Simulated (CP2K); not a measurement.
# PBE/DZVP-MOLOPT-SR-GTH (core potential) run of C2H5BClF (SMILES BC(F)CCl)

What is the vertical ionisation energy of C2H5BClF at PBE/DZVP-MOLOPT-SR-GTH (core potential)? 

The results are computed with CP2K 2026.2.

1 further run of the same task is left out (set aside as unsound or not needed).

## (1) The molecule

The species is C2H5BClF (10 atoms), meant as a singlet with charge 0. As SMILES, `BC(F)CCl`. Geometry: relaxed at PBE0-D4/def2-TZVP. This is one conformer, not always the lowest.

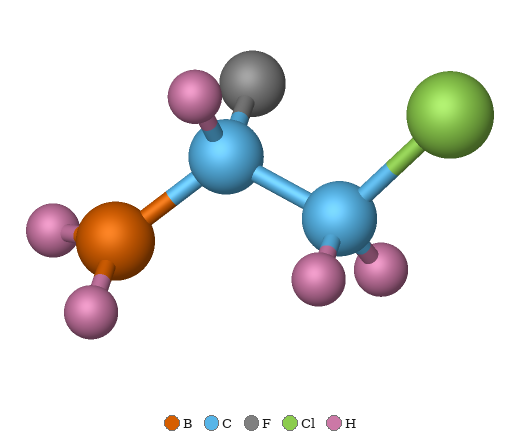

Viewed from a chosen angle; boron orange, carbon blue, fluorine grey, chlorine green, hydrogen pink.

## (2) A single-point energy at PBE/DZVP-MOLOPT-SR-GTH (core potential)

molecule.xyz reads:

```xyz
10

B     -1.309200    -0.711700    -0.281200
C      0.178900    -0.496800     0.126500
F      0.520300    -1.080300     1.336000
C      0.655300     0.934900     0.100000
Cl     2.428700     1.067800     0.206300
H     -2.010300    -1.450800     0.336900
H     -1.707400    -0.172300    -1.270600
H      0.728500    -1.046200    -0.665100
H      0.248500     1.491800     0.943700
H      0.349800     1.412800    -0.829700
```

job.inp reads:

```
&GLOBAL
    PROJECT_NAME job
    RUN_TYPE ENERGY
    PRINT_LEVEL MEDIUM
&END GLOBAL

&FORCE_EVAL
    METHOD Quickstep
    &DFT
        BASIS_SET_FILE_NAME BASIS_MOLOPT
        POTENTIAL_FILE_NAME GTH_POTENTIALS
        CHARGE 0
        MULTIPLICITY 1
        &QS
            METHOD GPW
            EPS_DEFAULT 1.0E-10
        &END QS
        ! real-space grids
        &MGRID
            CUTOFF 400
            REL_CUTOFF 50
            NGRIDS 4
        &END MGRID
        ! cluster boundary conditions
        &POISSON
            PERIODIC NONE
            POISSON_SOLVER MULTIPOLE
        &END POISSON
        ! SCF settings
        &SCF
            SCF_GUESS ATOMIC
            EPS_SCF 1.0E-06
            MAX_SCF 40
            &OT ON
                MINIMIZER DIIS
                PRECONDITIONER FULL_SINGLE_INVERSE
            &END OT
            &OUTER_SCF
                EPS_SCF 1.0E-06
                MAX_SCF 10
            &END OUTER_SCF
        &END SCF
        &XC
            &XC_FUNCTIONAL PBE
            &END XC_FUNCTIONAL
        &END XC
        ! extra output
        &PRINT
            &MOMENTS
                PERIODIC F
                REFERENCE COM
                MAX_MOMENT 1
            &END MOMENTS
            &MO_CUBES
                NLUMO 5
                NHOMO -1
                WRITE_CUBE F
            &END MO_CUBES
            &HIRSHFELD OFF
            &END HIRSHFELD
        &END PRINT
    &END DFT
    ! structure
    &SUBSYS
        &CELL
            ABC [angstrom] 11.4 9.9 9.6
            PERIODIC NONE
        &END CELL
        &TOPOLOGY
            COORD_FILE_NAME molecule.xyz
            COORD_FILE_FORMAT XYZ
            &CENTER_COORDINATES
            &END CENTER_COORDINATES
        &END TOPOLOGY
        &KIND B
            BASIS_SET DZVP-MOLOPT-SR-GTH-q3
            POTENTIAL GTH-PBE-q3
        &END KIND
        &KIND C
            BASIS_SET DZVP-MOLOPT-SR-GTH-q4
            POTENTIAL GTH-PBE-q4
        &END KIND
        &KIND F
            BASIS_SET DZVP-MOLOPT-SR-GTH-q7
            POTENTIAL GTH-PBE-q7
        &END KIND
        &KIND Cl
            BASIS_SET DZVP-MOLOPT-SR-GTH-q7
            POTENTIAL GTH-PBE-q7
        &END KIND
        &KIND H
            BASIS_SET DZVP-MOLOPT-SR-GTH-q1
            POTENTIAL GTH-PBE-q1
        &END KIND
    &END SUBSYS
&END FORCE_EVAL
```

Launch:

```console
OMP_NUM_THREADS=1 cp2k.psmp -i job.inp -o job.out
```

Log:

```text
CP2K| version string:                                       CP2K version 2026.2
[...]
 GLOBAL| Method name                                                        CP2K
[...]
 GLOBAL| Run type                                                         ENERGY
[...]
 DFT| Spin restricted Kohn-Sham (RKS) calculation                            RKS
 DFT| Multiplicity                                                             1
[...]
 DFT| Charge                                                                   0
[...]
 FUNCTIONAL| PBE:
 QS| Method:                                                                 GPW
[...]
 QS| Density cutoff [a.u.]:                                                200.0
[...]
 QS| Relative density cutoff [a.u.]:                                        25.0
[...]
                             - Atoms:                                         10
[...]
                             - Spherical basis functions:                     90
[...]
 Number of electrons:                                                         30
[...]
     1 OT DIIS     0.80E-01    1.4     0.12762259       -53.7811036770 -5.38E+01
[...]
     3 OT DIIS     0.80E-01    1.5     0.00000057       -56.3525291702 -3.68E-10
  *** SCF run converged in     3 steps ***
[...]
  Overlap energy of the core charge distribution:               0.00000419489435
  Self energy of the core charge distribution:               -137.80802515130117
  Core Hamiltonian energy:                                     38.77045363384634
  Hartree energy:                                              56.59317717550603
  Exchange-correlation energy:                                -13.90813902319473
  Total energy:                                               -56.35252917024916
[...]
                     Mulliken Population Analysis
 #  Atom  Element  Kind  Atomic population                           Net charge
       1     B        1          3.019879                             -0.019879
       2     C        2          4.030722                             -0.030722
       3     F        3          7.177053                             -0.177053
       4     C        2          4.205777                             -0.205777
       5     Cl       4          7.031661                             -0.031661
       6     H        5          0.923956                              0.076044
       7     H        5          0.927884                              0.072116
       8     H        5          0.890895                              0.109105
       9     H        5          0.895961                              0.104039
      10     H        5          0.896212                              0.103788
 # Total charge                             30.000000                 -0.000000
[...]
  Dipole moment [Debye]
    X= -0.1791563E+01 Y=  0.5173279E+00 Z= -0.1530213E+01  Total=      2.4122349
[...]
 HOMO - LUMO gap [eV] :    4.013959
 ENERGY| Total FORCE_EVAL ( QS ) energy [hartree]            -56.352529170249163
[...]
```

It took 66 s on 1 thread of Arm Neoverse V1, shared host; peak memory 0.84 GiB.

## (3) The doublet cation

molecule.xyz is that of step 2.

mol.inp reads:

```
&global
   project mol
   run_type ENERGY
   print_level MEDIUM
&end global
&force_eval
   method QUICKSTEP
   &dft
      basis_set_file_name BASIS_MOLOPT
      potential_file_name GTH_POTENTIALS
      charge 1
      multiplicity 2
      uks T
      &qs
         method GPW
         eps_default 1.0E-10
      &end qs
      &mgrid
         cutoff 400
         rel_cutoff 50
         ngrids 4
      &end mgrid
      &poisson
         periodic NONE
         poisson_solver MULTIPOLE
      &end poisson
      &scf
         scf_guess ATOMIC
         eps_scf 1.0E-05
         max_scf 40
         &ot
            minimizer DIIS
            preconditioner FULL_ALL
         &end ot
         &outer_scf
            eps_scf 1.0E-05
            max_scf 2
         &end outer_scf
      &end scf
      &xc
         &xc_functional PBE
         &end xc_functional
      &end xc
      &print
         &moments
            periodic F
            reference COM
            max_moment 1
         &end moments
         &mo_cubes
            nlumo 2
            nhomo -1
            write_cube F
         &end mo_cubes
         &hirshfeld OFF
         &end hirshfeld
      &end print
   &end dft
   &subsys
      &cell
         abc 11.4 9.9 9.6
         periodic NONE
      &end cell
      &topology
         coord_file_name molecule.xyz
         coord_file_format XYZ
         &center_coordinates
         &end center_coordinates
      &end topology
      &kind B
         basis_set DZVP-MOLOPT-SR-GTH-q3
         potential GTH-PBE-q3
      &end kind
      &kind C
         basis_set DZVP-MOLOPT-SR-GTH-q4
         potential GTH-PBE-q4
      &end kind
      &kind F
         basis_set DZVP-MOLOPT-SR-GTH-q7
         potential GTH-PBE-q7
      &end kind
      &kind Cl
         basis_set DZVP-MOLOPT-SR-GTH-q7
         potential GTH-PBE-q7
      &end kind
      &kind H
         basis_set DZVP-MOLOPT-SR-GTH-q1
         potential GTH-PBE-q1
      &end kind
   &end subsys
&end force_eval
```

Launch:

```console
OMP_NUM_THREADS=1 cp2k.psmp -i mol.inp > mol.out 2>&1
```

Log, cut to the lines that bear on the results:

```text
CP2K| version string:                                       CP2K version 2026.2
[...]
 GLOBAL| Method name                                                        CP2K
[...]
 GLOBAL| Run type                                                         ENERGY
[...]
 DFT| Spin unrestricted (spin-polarized) Kohn-Sham calculation               UKS
 DFT| Multiplicity                                                             2
[...]
 DFT| Charge                                                                   1
[...]
 FUNCTIONAL| PBE:
 QS| Method:                                                                 GPW
[...]
 QS| Density cutoff [a.u.]:                                                200.0
[...]
 QS| Relative density cutoff [a.u.]:                                        25.0
[...]
                             - Atoms:                                         10
[...]
                             - Spherical basis functions:                     90
[...]
 Number of electrons:                                                         15
[...]
     1 OT DIIS     0.15E+00    2.3     0.07961944       -53.3397708679 -5.33E+01
[...]
    23 OT DIIS     0.15E+00    2.3     0.00000310       -55.9767900549 -9.27E-08
  *** SCF run converged in    23 steps ***
[...]
  Overlap energy of the core charge distribution:               0.00000419489435
  Self energy of the core charge distribution:               -137.80802515130117
  Core Hamiltonian energy:                                     38.31382887587173
  Hartree energy:                                              57.05578420087340
  Exchange-correlation energy:                                -13.53838217522278
  Total energy:                                               -55.97679005488445
[...]
                     Mulliken Population Analysis
 #  Atom  Element  Kind  Atomic population (alpha,beta) Net charge  Spin moment
       1     B        1         1.461880     1.332928     0.205192     0.128952
       2     C        2         2.086345     1.925349    -0.011694     0.160996
       3     F        3         3.586386     3.436669    -0.023055     0.149717
       4     C        2         2.085332     2.064803    -0.150136     0.020529
[...]
  Dipole moment [Debye]
    X= -0.2670399E+01 Y=  0.6341294E+00 Z= -0.2300618E+01  Total=      3.5813397
[...]
 HOMO - LUMO gap [eV] :    0.128658
 ENERGY| Total FORCE_EVAL ( QS ) energy [hartree]            -55.976790054884447
[...]
```

It took 2.7 min on 1 thread of Arm Neoverse V1, shared host; peak memory 1.1 GiB.

## (4) Outcome

At PBE/DZVP-MOLOPT-SR-GTH (core potential):

| quantity | value |
| --- | --- |
| singlet C2H5BClF: total energy | -56.35253 Eh |
| singlet C2H5BClF: dipole moment | 2.41 D |
| singlet C2H5BClF: HOMO energy | -6.95 eV |
| singlet C2H5BClF: LUMO energy | -2.94 eV |
| singlet C2H5BClF: HOMO–LUMO gap | 4.01 eV |
| doublet cation: total energy | -55.97679 Eh |
| doublet cation: HOMO energy (highest over α and β) | -13.52 eV |
| doublet cation: LUMO energy (lowest over α and β) | -13.39 eV |
| doublet cation: ⟨S²⟩ | 0.752 |
| vertical ionisation energy (to the doublet cation) | 10.224 eV |

In words: The vertical ionisation energy comes to 10.22 eV (236 kcal/mol). The negative HOMO energy of the first species, 6.95 eV, lies 3.27 eV below that difference.
